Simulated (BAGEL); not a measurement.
# GeNH4Cl (SMILES [NH2][GeH2][Cl]): B3LYP/6-31G(d) (density fitting with qzvpp-jkfit, spherical functions)

What is the energy change on altering one bond length of GeNH4Cl at B3LYP/6-31G* (density fitting with qzvpp-jkfit, spherical functions)? 

Program for the calculation: BAGEL 1.2.2.

2 further runs of the same task are left out: 1 that didn't finish, 1 set aside as unsound or not needed.

**1. The molecule**

GeNH4Cl has 7 atoms, charge 0, and is taken as a singlet. As SMILES, `[NH2][GeH2][Cl]`. Geometry: relaxed at PBE0-D4/def2-TZVP. This is one conformer, not always the lowest.

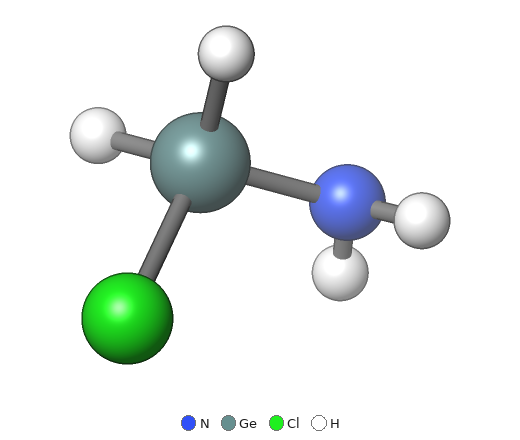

Viewed from a chosen angle; nitrogen blue, germanium teal, chlorine green, hydrogen white.

**2. A single-point energy at B3LYP/6-31G(d) (density fitting with qzvpp-jkfit, spherical functions)**

Input file dft.json:

```json
{ "bagel" : [

{
  "title" : "molecule",
  "basis" : "6-31gs.json",
  "df_basis" : "qzvpp-jkfit",
  "angstrom" : true,
  "geometry" : [
    { "atom" : "N", "xyz" : [   -0.792900,    0.515500,   -0.722700 ] },
    { "atom" : "Ge", "xyz" : [    0.579900,    0.003300,    0.353200 ] },
    { "atom" : "Cl", "xyz" : [    0.394500,   -2.054600,    1.034500 ] },
    { "atom" : "H", "xyz" : [   -1.700900,    0.526800,   -0.279600 ] },
    { "atom" : "H", "xyz" : [   -0.858900,    0.014700,   -1.597700 ] },
    { "atom" : "H", "xyz" : [    0.559300,    0.864900,    1.617200 ] },
    { "atom" : "H", "xyz" : [    1.880200,    0.061300,   -0.450600 ] }
  ]
},
{ "title" : "ks", "xc_func" : "b3lyp" },
{ "title" : "print", "file" : "orbitals.molden", "orbitals" : true }

]}
```

The basis set 6-31G* is read from a file made from the Basis Set Exchange's data (not shown).

Started as:

```
$ BAGEL_NUM_THREADS=1 BAGEL dft.json > dft.out
```

Standard output:

```text
* using 1 threads per process

  ===============================================================
  ===============================================================

  *** Geometry ***

  { "atom" : "N", "xyz" : [     -1.498364,      0.974154,     -1.365705 ] },
  { "atom" : "Ge", "xyz" : [      1.095852,      0.006236,      0.667451 ] },
  { "atom" : "Cl", "xyz" : [      0.745497,     -3.882631,      1.954922 ] },
  { "atom" : "H", "xyz" : [     -3.214235,      0.995508,     -0.528367 ] },
  { "atom" : "H", "xyz" : [     -1.623086,      0.027779,     -3.019215 ] },
  { "atom" : "H", "xyz" : [      1.056924,      1.634424,      3.056065 ] },
  { "atom" : "H", "xyz" : [      3.553063,      0.115840,     -0.851511 ] },

  Number of auxiliary basis functions:      543

  Since a DF basis is specified, we compute 2- and 3-index integrals:
    o Being stored without compression. Storage requirement is 0.023 GB

  Number of basis functions:       72
  Number of electrons      :       60

    * METHOD: MOLECULE                             0.27

  *** Kohn-Sham DFT ***

    * Removing 11928 points whose weight is below 1.00e-10
    * Grid points: 92414

  === Nuclear Repulsion ===
   274.8234797802

       - DIIS with orbital gradients will be used.

  === KS iteration (b3lyp / 6-31gs.json) ===
      0      -2502.39108515          0.12258245           0.31
      1      -2298.88079806          0.23192474           0.30
      2      -2498.13471708          0.12341013           0.30
      3      -2501.13281200          0.18934951           0.30
      4      -2585.78300087          0.08332923           0.29
      5      -2513.18524724          0.20318691           0.29
      6      -2516.23061599          0.19337844           0.30
      7      -2524.18782493          0.20162217           0.31
      8      -2575.40058225          0.11446629           0.30
      9      -2593.75279260          0.02915476           0.29
     10      -2593.98305152          0.02544396           0.29
     11      -2594.14630196          0.00626169           0.30
     12      -2594.15603438          0.00225103           0.30
     13      -2594.15762309          0.00074112           0.30
     14      -2594.15790533          0.00019326           0.30
     15      -2594.15792407          0.00004147           0.30
     16      -2594.15792446          0.00002132           0.31
     17      -2594.15792473          0.00000846           0.32
     18      -2594.15792477          0.00000259           0.30
     19      -2594.15792477          0.00000052           0.30
     20      -2594.15792477          0.00000063           0.30
     21      -2594.15792477          0.00000006           0.32
     22      -2594.15792477          0.00000002           0.31
     23      -2594.15792477          0.00000001           0.30
    * SCF iteration converged.

    * Permanent dipole moment:
           (    0.302575,    -0.558812,     0.410549) a.u.

    * METHOD: KS                                   7.59

    * METHOD: PRINT                                0.01

  ===============================================================
```

Run time: 8.1 s. Hardware: 1 thread of Arm Neoverse V2, shared host; peak memory 0.38 GiB.

**3. The distorted shape**

Input file calc.json:

```json
{ "bagel" : [

{
  "title" : "molecule",
  "basis" : "6-31gs.json",
  "df_basis" : "qzvpp-jkfit",
  "angstrom" : "true",
  "geometry" : [
    { "atom" : "N", "xyz" : [      -1.443071,       0.486499,      -0.320787 ] },
    { "atom" : "Ge", "xyz" : [      -0.070271,      -0.025701,       0.755113 ] },
    { "atom" : "Cl", "xyz" : [      -0.255671,      -2.083601,       1.436413 ] },
    { "atom" : "H", "xyz" : [      -2.351071,       0.497799,       0.122313 ] },
    { "atom" : "H", "xyz" : [      -1.509071,      -0.014301,      -1.195787 ] },
    { "atom" : "H", "xyz" : [      -0.090871,       0.835899,       2.019113 ] },
    { "atom" : "H", "xyz" : [       1.880200,       0.061300,      -0.450600 ] }
  ]
},

{ "title" : "ks", "xc_func" : "b3lyp" },

{ "title" : "print", "file" : "orbitals.molden", "orbitals" : "true" }

]}
```

The basis set 6-31G* is read from a file made from the Basis Set Exchange's data (not shown).

Started as:

```
$ BAGEL_NUM_THREADS=1 BAGEL calc.json > calc.out
```

Standard output:

```text
* using 1 threads per process

  ===============================================================
  ===============================================================

  *** Geometry ***

  { "atom" : "N", "xyz" : [     -2.727009,      0.919350,     -0.606200 ] },
  { "atom" : "Ge", "xyz" : [     -0.132793,     -0.048568,      1.426957 ] },
  { "atom" : "Cl", "xyz" : [     -0.483148,     -3.937435,      2.714427 ] },
  { "atom" : "H", "xyz" : [     -4.442880,      0.940704,      0.231138 ] },
  { "atom" : "H", "xyz" : [     -2.851731,     -0.027025,     -2.259710 ] },
  { "atom" : "H", "xyz" : [     -0.171721,      1.579620,      3.815571 ] },
  { "atom" : "H", "xyz" : [      3.553063,      0.115840,     -0.851511 ] },

  Number of auxiliary basis functions:      543

  Since a DF basis is specified, we compute 2- and 3-index integrals:
    o Being stored without compression. Storage requirement is 0.023 GB

  Number of basis functions:       72
  Number of electrons      :       60

    * METHOD: MOLECULE                             0.27

  *** Kohn-Sham DFT ***

    * Removing 11456 points whose weight is below 1.00e-10
    * Grid points: 92886

  === Nuclear Repulsion ===
   270.2928112203

       - DIIS with orbital gradients will be used.

  === KS iteration (b3lyp / 6-31gs.json) ===
      0      -2501.85029142          0.12173794           0.31
      1      -2300.83423324          0.23104649           0.29
      2      -2497.37032662          0.12193115           0.29
      3      -2507.03985637          0.17395670           0.29
      4      -2585.94985198          0.08095620           0.29
      5      -2508.40825333          0.22036309           0.29
      6      -2517.40570723          0.19467971           0.29
      7      -2521.63669385          0.18111133           0.29
      8      -2576.58051889          0.11626595           0.29
      9      -2593.03241184          0.04615901           0.29
     10      -2593.36949186          0.04657017           0.29
     11      -2593.83221517          0.02957749           0.29
     12      -2593.95681786          0.01434450           0.29
     13      -2594.08517114          0.00224899           0.29
     14      -2594.08735414          0.00059369           0.29
     15      -2594.08757325          0.00019363           0.29
     16      -2594.08759654          0.00005464           0.29
     17      -2594.08759889          0.00001524           0.29
     18      -2594.08759899          0.00000535           0.29
     19      -2594.08759899          0.00000237           0.30
     20      -2594.08759900          0.00000074           0.29
     21      -2594.08759900          0.00000045           0.29
     22      -2594.08759900          0.00000006           0.29
     23      -2594.08759900          0.00000001           0.29
     24      -2594.08759900          0.00000001           0.29
    * SCF iteration converged.

    * Permanent dipole moment:
           (    0.732664,    -0.466165,     0.146663) a.u.

    * METHOD: KS                                   7.66

    * METHOD: PRINT                                0.01

  ===============================================================
```

Wall time 8.1 s (1 thread of Arm Neoverse V2, shared host); peak memory 0.37 GiB.

**4. Summary of results**

At B3LYP/6-31G* (density fitting with qzvpp-jkfit, spherical functions):

| quantity | value |
| --- | --- |
| first shape: total energy | -2594.15792 Eh |
| first shape: dipole moment | 1.92 D |
| first shape: HOMO energy | -7.44 eV |
| first shape: LUMO energy | 0.16 eV |
| first shape: HOMO–LUMO gap | 7.59 eV |
| distorted shape: total energy | -2594.08760 Eh |
| distorted shape: dipole moment | 2.24 D |
| distorted shape: HOMO energy | -7.61 eV |
| distorted shape: LUMO energy | -2.16 eV |
| distorted shape: HOMO–LUMO gap | 5.45 eV |
| energy change with the Ge2–H7 bond stretched from 1.530 to 2.295 Å | 1.914 eV |

**Reading.** With the Ge2–H7 bond stretched from 1.530 to 2.295 Å the energy rises by 1.91 eV (44 kcal/mol). The first shape isn't relaxed at this level, so the change isn't measured from a minimum.
